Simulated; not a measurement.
# Structure: Tetragonal ZnSe monolayer

Tetragonal ZnSe monolayer; a = 4.025 Å in the plane. This is the relaxed structure, by PBE with D3(BJ) dispersion.

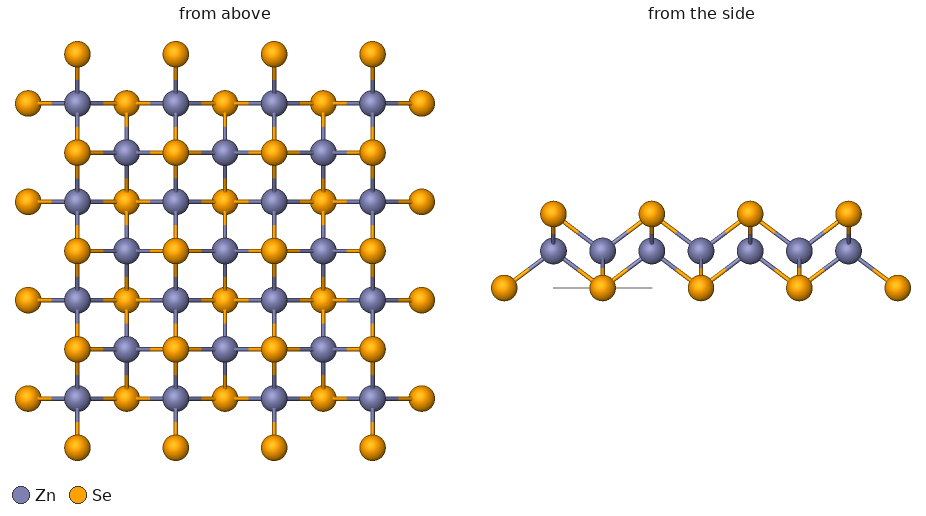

From bottom to top the planes hold Se, Zn, Se, and the layer measures 3.03 Å from the lowest to the highest nuclei. Each Zn has four Se neighbours, 2.52 Å away, at the corners of a tetrahedron.

Measured cost: 72 s on 2 threads of Arm Neoverse V2, shared host (cell relaxation, PBE-D3(BJ), ZnSe, 4 atoms, k-mesh 8×8×1, cutoff 420 eV).
